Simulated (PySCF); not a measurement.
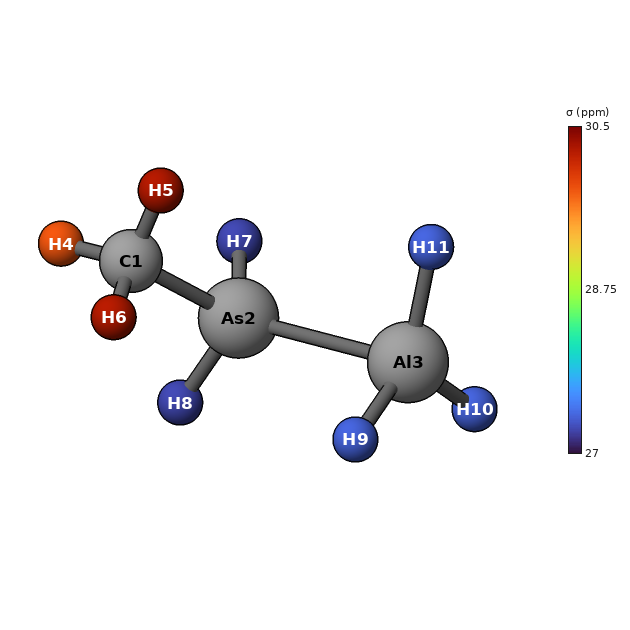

Atoms are coloured by their isotropic NMR shieldings (H only, the others grey). The computed structure is the end point of a PBE0-D3(BJ)/def2-SVP optimisation. No frequency run is at hand to confirm it as a minimum. Level of theory: GIAO mPW1PW91/pcSseg-2 NMR shielding, non-relativistic, gas phase (PySCF 2.14.0).

List the isotropic NMR shieldings of the H atoms.

```tsv
atom	σ (ppm)
H4	29.82
H5	30.24
H6	30.24
H7	27.27
H8	27.27
H9	27.40
H10	27.40
H11	27.40
```

Time and hardware: the mPW1PW91/pcSseg-2 NMR shielding run behind this (11 atoms in its input) took 26 s of wall time on one thread (processor not recorded).
